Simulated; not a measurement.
# N₃H₁₀+: geometry and frequencies at several levels

Wanted for N₃H₁₀+: geometry and frequencies at several levels. Charge +1.

Program: an electronic-structure code. Level of theory: the levels named in each step. These are calculated values, not measurements.

### Step 1. The system as given

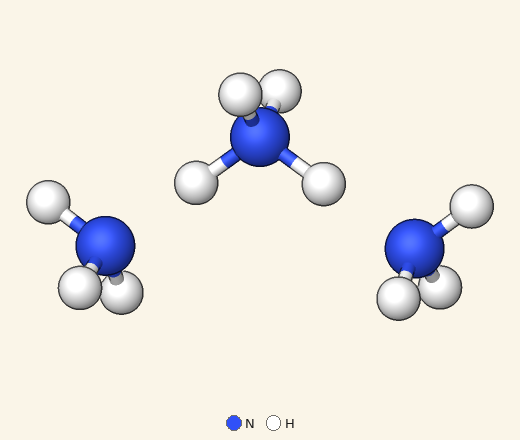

The starting structure, seen from a chosen angle (nitrogen blue, hydrogen white).

As a file:

```xyz
13

N    -0.4297    0.8300   -2.0403
N    -0.5323   -0.9851    1.9449
N     0.9797    0.1581    0.0966
H    -1.1202    1.5423   -1.8259
H     0.1713    1.2045   -2.7676
H    -0.9256    0.0397   -2.4394
H    -0.9121   -1.8701    1.6242
H     0.0044   -1.1762    2.7851
H    -1.3164   -0.4013    2.2170
H     1.7148   -0.4928   -0.1694
H     0.3415   -0.3102    0.8632
H     1.4102    0.9968    0.4794
H     0.3866    0.4276   -0.7910
```

### Step 2. A rough first relaxation, PBE-D4/def2-SVP

Contents of input.yaml:

```yaml
crystal:
  periodic: [false, false, false]
  atoms:
    - { symbol: "N", position_ang: [-0.42968, 0.82999, -2.04033] }
    - { symbol: "N", position_ang: [-0.53231, -0.98515, 1.94489] }
    - { symbol: "N", position_ang: [0.9797, 0.15812, 0.09657] }
    - { symbol: H, position_ang: [-1.12021, 1.54226, -1.82586] }
    - { symbol: H, position_ang: [0.1713, 1.20451, -2.76763] }
    - { symbol: H, position_ang: [-0.9256, 0.0397, -2.43939] }
    - { symbol: H, position_ang: [-0.91214, -1.87006, 1.62423] }
    - { symbol: H, position_ang: [0.00438, -1.17618, 2.78506] }
    - { symbol: H, position_ang: [-1.31644, -0.40131, 2.21695] }
    - { symbol: H, position_ang: [1.71484, -0.49281, -0.16938] }
    - { symbol: H, position_ang: [0.34146, -0.31018, 0.86318] }
    - { symbol: H, position_ang: [1.41021, 0.99684, 0.47943] }
    - { symbol: H, position_ang: [0.38657, 0.4276, -0.79095] }
total_charge: 1
basis:
  gaussian: { orbitals: def2-SVP }
hamiltonian:
  xc: pbe
  dispersion: d4
relax:
  f_tol: 0.03
  max_steps: 200
```

Launch:

```sh
$ dft run input.yaml --threads 4 --pin off --max-ram 10240MiB --backend cpu --events-out ev --progress --plain --runs-dir out
```

The program printed (excerpt; [...] marks lines left out):

```text
Warning: RAYON_NUM_THREADS=4 ignored (pool sized by the plan → 4); use --threads N
[...]
Functional definition: PBE
[...]
1096 factors; their error is unknown
[...]
mean field -4618.88572805 eV, -169.7409197126 hartree, gradient 5.4e-6 eV, S^2 0.000000; 0 other end points of the search recorded, 0 dependent functions left out
[...]
reference -4618.88576431 eV, -169.7409210453 hartree; 15, 15 occupied and 77, 77 virtual orbitals, 1096 factors
relax step   1: F+E_penalty+E_count = -4618.99024941 eV  Δ(F+E_penalty+E_count) = +0.000e0 eV  max|allowed force component| = 5.836e-1 eV/Å  Δτ_max = 0.0000 Å  (26 SCF iters, accepted)
[...]
relax step   4: F+E_penalty+E_count = -4619.10818384 eV  Δ(F+E_penalty+E_count) = -2.411e-3 eV  max|allowed force component| = 3.086e-2 eV/Å  Δτ_max = 0.0257 Å  (28 SCF iters, accepted)
[...]
relax step   5: F+E_penalty+E_count = -4619.10836185 eV  Δ(F+E_penalty+E_count) = -1.780e-4 eV  max|allowed force component| = 1.360e-3 eV/Å  Δτ_max = 0.0110 Å  (29 SCF iters, accepted)
1096 factors; their error is unknown
[...]
mean field -4619.01005888 eV, -169.7454887862 hartree, gradient 1.4e-5 eV, S^2 0.000000; 1 other end points of the search recorded, 0 dependent functions left out
[...]
reference -4619.01009690 eV, -169.7454901835 hartree; 15, 15 occupied and 77, 77 virtual orbitals, 1096 factors
Total energy: -4619.10839987 eV, -169.7491027512 hartree
Atom 0 at    -0.436411     0.875704    -2.144146 Å, force     0.000356    -0.000434     0.001259 eV/Å
Atom 1 at    -0.544144    -1.033851     2.046759 Å, force     0.000395     0.000530    -0.001137 eV/Å
Atom 2 at     1.001828     0.161599     0.099352 Å, force    -0.000149    -0.000074     0.000082 eV/Å
Atom 3 at    -1.148327     1.600391    -1.966220 Å, force     0.000214     0.000441    -0.001247 eV/Å
Atom 4 at     0.160895     1.258904    -2.892710 Å, force     0.000528     0.000508    -0.000782 eV/Å
Atom 5 at    -0.946510     0.091175    -2.577641 Å, force     0.000230     0.000685    -0.001312 eV/Å
Atom 6 at    -0.947121    -1.938275     1.758179 Å, force     0.000090    -0.000402     0.001279 eV/Å
Atom 7 at    -0.012211    -1.235048     2.907300 Å, force     0.000508    -0.000341     0.000888 eV/Å
Atom 8 at    -1.346202    -0.460916     2.350165 Å, force     0.000165    -0.000617     0.001360 eV/Å
Atom 9 at     1.755243    -0.486515    -0.176548 Å, force     0.000154    -0.000563    -0.000341 eV/Å
Atom 10 at     0.371749    -0.318998     0.878297 Å, force    -0.001193    -0.000391     0.000779 eV/Å
Atom 11 at     1.448377     1.003277     0.494294 Å, force    -0.000096     0.000575     0.000342 eV/Å
Atom 12 at     0.414914     0.445882    -0.800313 Å, force    -0.001200     0.000082    -0.001169 eV/Å
Dipole moment:     0.080083     0.012900     0.007988 e Å
```

Wall time 19 s (4 threads of AMD EPYC (Zen 3), shared host); peak memory 0.13 GiB.

The steps of the relaxation:

```csv
step,energy from step 1 (eV),largest force component (eV/Å)
1,0.0000,0.5836
2,-0.1047,0.2516
3,-0.1155,0.1599
4,-0.1179,0.0309
5,-0.1181,0.0014
```

Step 1 is the start.

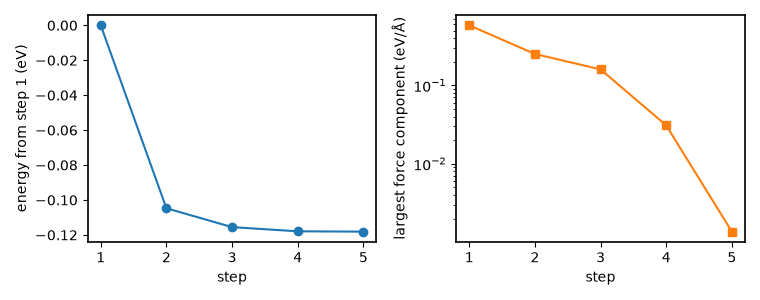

Energy and largest force along the relaxation.

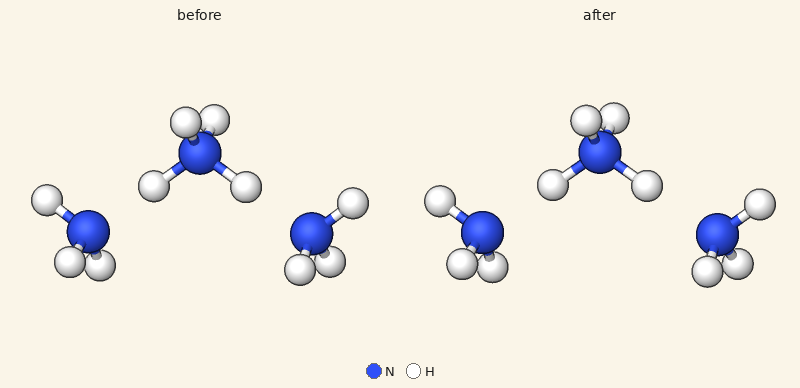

The structure before (left) and after (right) the relaxation, drawn at the same scale.

Before: Bond lengths: N1–H4 1.015 Å, N1–H5 1.015 Å, N1–H6 1.015 Å, N2–H7 1.015 Å, N2–H8 1.015 Å, N2–H9 1.015 Å, N3–H10 1.017 Å, N3–H11 1.102 Å, N3–H12 1.018 Å, N3–H13 1.101 Å. Angles: H4–N1–H5 107.2°, H4–N1–H6 107.3°, H5–N1–H6 107.2°, H7–N2–H8 107.2°, H7–N2–H9 107.3°, H8–N2–H9 107.2°, H10–N3–H11 109.2°, H10–N3–H12 108.7°, H10–N3–H13 109.6°, H11–N3–H12 109.5°, H11–N3–H13 110.7°, H12–N3–H13 109.2°.

After: Bond lengths: N1–H4 1.031 Å, N1–H5 1.031 Å, N1–H6 1.031 Å, N2–H7 1.031 Å, N2–H8 1.031 Å, N2–H9 1.031 Å, N3–H10 1.031 Å, N3–H11 1.111 Å, N3–H12 1.031 Å, N3–H13 1.111 Å. Angles: H4–N1–H5 105.3°, H4–N1–H6 105.4°, H5–N1–H6 105.3°, H7–N2–H8 105.3°, H7–N2–H9 105.4°, H8–N2–H9 105.3°, H10–N3–H11 109.3°, H10–N3–H12 107.4°, H10–N3–H13 109.3°, H11–N3–H12 109.3°, H11–N3–H13 112.3°, H12–N3–H13 109.3°.

### Step 3. Relaxation, HF/STO-3G

Contents of input.yaml:

```yaml
crystal:
  periodic: [false, false, false]
  atoms:
    - { symbol: "N", position_ang: [-0.43641051, 0.87570426, -2.14414565] }
    - { symbol: "N", position_ang: [-0.54414448, -1.0338506, 2.04675927] }
    - { symbol: "N", position_ang: [1.00182826, 0.16159947, 0.09935205] }
    - { symbol: H, position_ang: [-1.1483267, 1.60039057, -1.96621981] }
    - { symbol: H, position_ang: [0.16089485, 1.25890417, -2.89270997] }
    - { symbol: H, position_ang: [-0.94650981, 0.09117529, -2.5776411] }
    - { symbol: H, position_ang: [-0.94712131, -1.93827484, 1.75817894] }
    - { symbol: H, position_ang: [-0.01221136, -1.23504842, 2.90730028] }
    - { symbol: H, position_ang: [-1.34620169, -0.46091609, 2.35016545] }
    - { symbol: H, position_ang: [1.75524291, -0.48651526, -0.17654755] }
    - { symbol: H, position_ang: [0.37174905, -0.31899784, 0.87829653] }
    - { symbol: H, position_ang: [1.44837702, 1.00327731, 0.49429439] }
    - { symbol: H, position_ang: [0.41491378, 0.44588199, -0.80031284] }
total_charge: 1
basis:
  gaussian: { orbitals: STO-3G }
hamiltonian:
  xc: hf
relax:
  f_tol: 0.004
  max_steps: 150
```

Launch:

```sh
$ dft run input.yaml --threads 4 --pin off --max-ram 10240MiB --backend cpu --events-out ev --progress --plain --runs-dir out
```

The program printed (excerpt; [...] marks lines left out):

```text
Warning: RAYON_NUM_THREADS=4 ignored (pool sized by the plan → 4); use --threads N
[...]
Functional definition: HF
[...]
345 factors; integrals over basis functions are off by at most 7.3e-6 eV
[...]
mean field -4541.40818066 eV, -166.8936723622 hartree, gradient 8.7e-6 eV, S^2 0.000000; 0 other end points of the search recorded, 0 dependent functions left out
[...]
reference -4541.40818066 eV, -166.8936723622 hartree; 15, 15 occupied and 10, 10 virtual orbitals, 345 factors
relax step   1: F+E_penalty+E_count = -4541.40818066 eV  Δ(F+E_penalty+E_count) = +0.000e0 eV  max|allowed force component| = 1.270e0 eV/Å  Δτ_max = 0.0000 Å  (23 SCF iters, accepted)
[...]
relax step   6: F+E_penalty+E_count = -4541.66046959 eV  Δ(F+E_penalty+E_count) = -8.405e-5 eV  max|allowed force component| = 2.424e-3 eV/Å  Δτ_max = 0.0068 Å  (22 SCF iters, accepted)
[...]
Atom 3 at    -1.109337     1.549080    -1.843535 Å, force     0.000336    -0.000777     0.000151 eV/Å
Atom 4 at     0.219808     1.214641    -2.749009 Å, force    -0.000449    -0.000088     0.000304 eV/Å
Atom 5 at    -0.894882     0.042207    -2.463931 Å, force     0.000372     0.000263     0.000430 eV/Å
Atom 6 at    -0.903312    -1.873627     1.643744 Å, force     0.000098     0.000844    -0.000106 eV/Å
Atom 7 at     0.056351    -1.170199     2.776262 Å, force    -0.000386    -0.000045    -0.000389 eV/Å
Atom 8 at    -1.291647    -0.394835     2.246999 Å, force     0.000508    -0.000121    -0.000340 eV/Å
Atom 9 at     1.674931    -0.493040    -0.181060 Å, force     0.000353     0.000534     0.000349 eV/Å
Atom 10 at     0.290812    -0.336414     0.881382 Å, force    -0.000897    -0.000591     0.000732 eV/Å
Atom 11 at     1.370746     0.984317     0.483113 Å, force     0.000562    -0.000390    -0.000250 eV/Å
Atom 12 at     0.334739     0.437328    -0.819419 Å, force    -0.000901     0.000299    -0.000905 eV/Å
Dipole moment:    -0.027333    -0.004410    -0.002710 e Å
```

Run time: 7.3 s. Hardware: 4 threads of AMD EPYC (Zen 3), shared host; peak memory 0.084 GiB.

Relaxation path:

```csv
step,energy from step 1 (eV),largest force component (eV/Å)
1,0.0000,1.2697
2,-0.2105,1.2391
3,-0.2481,0.2616
4,-0.2518,0.0735
5,-0.2522,0.0118
6,-0.2523,0.0024
7,-0.2523,0.0009
```

Step 1 is the start.

Before: Bond lengths: N1–H4 1.031 Å, N1–H5 1.031 Å, N1–H6 1.031 Å, N2–H7 1.031 Å, N2–H8 1.031 Å, N2–H9 1.031 Å, N3–H10 1.031 Å, N3–H11 1.111 Å, N3–H12 1.031 Å, N3–H13 1.111 Å. Angles: H4–N1–H5 105.3°, H4–N1–H6 105.4°, H5–N1–H6 105.3°, H7–N2–H8 105.3°, H7–N2–H9 105.4°, H8–N2–H9 105.3°, H10–N3–H11 109.3°, H10–N3–H12 107.4°, H10–N3–H13 109.3°, H11–N3–H12 109.3°, H11–N3–H13 112.3°, H12–N3–H13 109.3°.

After: Bond lengths: N1–H4 1.031 Å, N1–H5 1.031 Å, N1–H6 1.031 Å, N2–H7 1.031 Å, N2–H8 1.031 Å, N2–H9 1.031 Å, N3–H10 1.030 Å, N3–H11 1.118 Å, N3–H12 1.030 Å, N3–H13 1.118 Å. Angles: H4–N1–H5 105.6°, H4–N1–H6 105.7°, H5–N1–H6 105.6°, H7–N2–H8 105.6°, H7–N2–H9 105.7°, H8–N2–H9 105.6°, H10–N3–H11 109.2°, H10–N3–H12 106.3°, H10–N3–H13 109.2°, H11–N3–H12 109.2°, H11–N3–H13 113.4°, H12–N3–H13 109.2°.

### Step 4. Frequencies, HF/STO-3G

Contents of input.yaml:

```yaml
crystal:
  periodic: [false, false, false]
  atoms:
    - { symbol: "N", position_ang: [-0.39493647, 0.82603264, -2.01769429] }
    - { symbol: "N", position_ang: [-0.49680807, -0.96985525, 1.92913304] }
    - { symbol: "N", position_ang: [0.91561502, 0.1476943, 0.09078672] }
    - { symbol: H, position_ang: [-1.10933704, 1.54907965, -1.84353466] }
    - { symbol: H, position_ang: [0.21980848, 1.21464082, -2.74900941] }
    - { symbol: H, position_ang: [-0.89488238, 0.04220695, -2.46393096] }
    - { symbol: H, position_ang: [-0.9033119, -1.8736274, 1.64374365] }
    - { symbol: H, position_ang: [0.05635103, -1.17019869, 2.77626173] }
    - { symbol: H, position_ang: [-1.29164685, -0.39483474, 2.24699851] }
    - { symbol: H, position_ang: [1.67493079, -0.49304024, -0.18106021] }
    - { symbol: H, position_ang: [0.29081178, -0.33641358, 0.88138234] }
    - { symbol: H, position_ang: [1.37074613, 0.98431717, 0.48311283] }
    - { symbol: H, position_ang: [0.3347395, 0.43732836, -0.81941931] }
total_charge: 1
basis:
  gaussian: { orbitals: STO-3G }
hamiltonian:
  xc: hf
phonons: {}
```

Launch:

```sh
$ dft run input.yaml --threads 4 --pin off --max-ram 10240MiB --backend cpu --events-out ev --progress --plain --runs-dir out
```

The program printed (excerpt; [...] marks lines left out):

```text
Warning: RAYON_NUM_THREADS=4 ignored (pool sized by the plan → 4); use --threads N
[...]
[... 1 set-up line as earlier in the session ...]
[...]
351 factors; integrals over basis functions are off by at most 8.5e-6 eV
[...]
mean field -4541.66065042 eV, -166.9029504549 hartree, gradient 1.0e-5 eV, S^2 0.000000; 0 other end points of the search recorded, 0 dependent functions left out
[...]
reference -4541.66065042 eV, -166.9029504549 hartree; 15, 15 occupied and 10, 10 virtual orbitals, 351 factors
[...]
351 factors; integrals over basis functions are off by at most 8.5e-6 eV
[...]
mean field -4541.66040964 eV, -166.9029416063 hartree, gradient 2.0e-6 eV, S^2 0.000000; 0 other end points of the search recorded, 0 dependent functions left out
[...]
reference -4541.66040964 eV, -166.9029416063 hartree; 15, 15 occupied and 10, 10 virtual orbitals, 351 factors
[...]
351 factors; integrals over basis functions are off by at most 8.6e-6 eV
[...]
Atom 6 at    -0.903312    -1.873627     1.643744 Å, force     0.000101     0.000840    -0.000112 eV/Å
Atom 7 at     0.056351    -1.170199     2.776262 Å, force    -0.000380    -0.000044    -0.000388 eV/Å
Atom 8 at    -1.291647    -0.394835     2.246999 Å, force     0.000508    -0.000113    -0.000342 eV/Å
Atom 9 at     1.674931    -0.493040    -0.181060 Å, force     0.000344     0.000526     0.000346 eV/Å
Atom 10 at     0.290812    -0.336414     0.881382 Å, force    -0.000970    -0.000571     0.000651 eV/Å
Atom 11 at     1.370746     0.984317     0.483113 Å, force     0.000550    -0.000385    -0.000248 eV/Å
Atom 12 at     0.334740     0.437328    -0.819419 Å, force    -0.000979     0.000255    -0.000839 eV/Å
Dipole moment:    -0.027334    -0.004410    -0.002710 e Å
Vibrations: 27.80 32.72 111.13 400.30 463.38 479.69 483.12 511.89 618.10 684.66 881.99 1021.47 1571.99 1572.63 1830.56 1848.77 1994.42 2002.71 2002.93 2008.52 2064.89 2136.24 2147.91 2505.95 2890.75 3883.94 3884.15 3986.46 4123.11 4123.24 4124.58 4124.69 4129.19 cm⁻¹, zero-point energy 4.009272 eV
```

Run time: 50 s. Hardware: 4 threads of AMD EPYC (Zen 3), shared host; peak memory 0.078 GiB.

Harmonic frequencies (cm⁻¹; negative: imaginary): 28, 33, 111, 400, 463, 480, 483, 512, 618, 685, 882, 1021, 1572, 1573, 1831, 1849, 1994, 2003, 2003, 2009, 2065, 2136, 2148, 2506, 2891, 3884, 3884, 3986, 4123, 4123, 4125, 4125, 4129.

### Step 5. Relaxation, HF/6-31G*

Contents of input.yaml:

```yaml
crystal:
  periodic: [false, false, false]
  atoms:
    - { symbol: "N", position_ang: [-0.43641051, 0.87570426, -2.14414565] }
    - { symbol: "N", position_ang: [-0.54414448, -1.0338506, 2.04675927] }
    - { symbol: "N", position_ang: [1.00182826, 0.16159947, 0.09935205] }
    - { symbol: H, position_ang: [-1.1483267, 1.60039057, -1.96621981] }
    - { symbol: H, position_ang: [0.16089485, 1.25890417, -2.89270997] }
    - { symbol: H, position_ang: [-0.94650981, 0.09117529, -2.5776411] }
    - { symbol: H, position_ang: [-0.94712131, -1.93827484, 1.75817894] }
    - { symbol: H, position_ang: [-0.01221136, -1.23504842, 2.90730028] }
    - { symbol: H, position_ang: [-1.34620169, -0.46091609, 2.35016545] }
    - { symbol: H, position_ang: [1.75524291, -0.48651526, -0.17654755] }
    - { symbol: H, position_ang: [0.37174905, -0.31899784, 0.87829653] }
    - { symbol: H, position_ang: [1.44837702, 1.00327731, 0.49429439] }
    - { symbol: H, position_ang: [0.41491378, 0.44588199, -0.80031284] }
total_charge: 1
basis:
  gaussian: { orbitals: "6-31G*" }
hamiltonian:
  xc: hf
relax:
  f_tol: 0.004
  max_steps: 150
```

Launch:

```sh
$ dft run input.yaml --threads 4 --pin off --max-ram 10240MiB --backend cpu --events-out ev --progress --plain --runs-dir out
```

The program printed (excerpt; [...] marks lines left out):

```text
Warning: RAYON_NUM_THREADS=4 ignored (pool sized by the plan → 4); use --threads N
[...]
[... 1 set-up line as earlier in the session ...]
[...]
809 factors; integrals over basis functions are off by at most 4.1e-4 eV
[...]
mean field -4597.74020841 eV, -168.9638361989 hartree, gradient 1.5e-5 eV, S^2 0.000000; 0 other end points of the search recorded, 0 dependent functions left out
[...]
reference -4597.74020841 eV, -168.9638361989 hartree; 15, 15 occupied and 50, 50 virtual orbitals, 809 factors
relax step   1: F+E_penalty+E_count = -4597.74020841 eV  Δ(F+E_penalty+E_count) = +0.000e0 eV  max|allowed force component| = 1.469e0 eV/Å  Δτ_max = 0.0000 Å  (24 SCF iters, accepted)
[...]
relax step   5: F+E_penalty+E_count = -4598.03578639 eV  Δ(F+E_penalty+E_count) = -4.734e-5 eV  max|allowed force component| = 7.340e-2 eV/Å  Δτ_max = 0.0059 Å  (22 SCF iters, accepted)
[...]
Atom 3 at    -1.160772     1.621669    -2.061953 Å, force     0.000115    -0.000104    -0.000151 eV/Å
Atom 4 at     0.120190     1.288615    -2.973819 Å, force    -0.000092    -0.000180     0.000628 eV/Å
Atom 5 at    -0.962702     0.142917    -2.660597 Å, force     0.000182     0.000201    -0.000158 eV/Å
Atom 6 at    -0.970429    -1.965331     1.850386 Å, force     0.000046     0.000130     0.000167 eV/Å
Atom 7 at    -0.056386    -1.278455     2.979993 Å, force    -0.000023     0.000162    -0.000640 eV/Å
Atom 8 at    -1.361068    -0.517683     2.430067 Å, force     0.000202    -0.000139     0.000196 eV/Å
Atom 9 at     1.773312    -0.471555    -0.169219 Å, force    -0.001748     0.000598     0.000236 eV/Å
Atom 10 at     0.443544    -0.280868     0.826657 Å, force     0.000019    -0.000286     0.000563 eV/Å
Atom 11 at     1.471264     0.994931     0.491011 Å, force    -0.001395    -0.001105    -0.000548 eV/Å
Atom 12 at     0.483710     0.430453    -0.734761 Å, force     0.000035     0.000296    -0.000559 eV/Å
Dipole moment:     0.289530     0.046702     0.028724 e Å
```

Wall time 12 s (4 threads of AMD EPYC (Zen 3), shared host); peak memory 0.11 GiB.

Step by step:

| step | energy from step 1 (eV) | largest force component (eV/Å) |
| --- | --- | --- |
| 1 | 0.0000 | 1.4689 |
| 2 | -0.2158 | 0.9132 |
| 3 | -0.2934 | 0.1372 |
| 4 | -0.2955 | 0.0544 |
| 5 | -0.2956 | 0.0734 |
| 6 | -0.2958 | 0.0035 |

Step 1 is the start.

Before: Bond lengths: N1–H4 1.031 Å, N1–H5 1.031 Å, N1–H6 1.031 Å, N2–H7 1.031 Å, N2–H8 1.031 Å, N2–H9 1.031 Å, N3–H10 1.031 Å, N3–H11 1.111 Å, N3–H12 1.031 Å, N3–H13 1.111 Å. Angles: H4–N1–H5 105.3°, H4–N1–H6 105.4°, H5–N1–H6 105.3°, H7–N2–H8 105.3°, H7–N2–H9 105.4°, H8–N2–H9 105.3°, H10–N3–H11 109.3°, H10–N3–H12 107.4°, H10–N3–H13 109.3°, H11–N3–H12 109.3°, H11–N3–H13 112.3°, H12–N3–H13 109.3°.

After: Bond lengths: N1–H4 1.006 Å, N1–H5 1.006 Å, N1–H6 1.006 Å, N2–H7 1.006 Å, N2–H8 1.006 Å, N2–H9 1.006 Å, N3–H10 1.009 Å, N3–H11 1.041 Å, N3–H12 1.009 Å, N3–H13 1.041 Å. Angles: H4–N1–H5 106.1°, H4–N1–H6 106.1°, H5–N1–H6 106.1°, H7–N2–H8 106.1°, H7–N2–H9 106.1°, H8–N2–H9 106.1°, H10–N3–H11 109.3°, H10–N3–H12 108.4°, H10–N3–H13 109.3°, H11–N3–H12 109.3°, H11–N3–H13 111.1°, H12–N3–H13 109.3°.

[end of part 1 of 2]
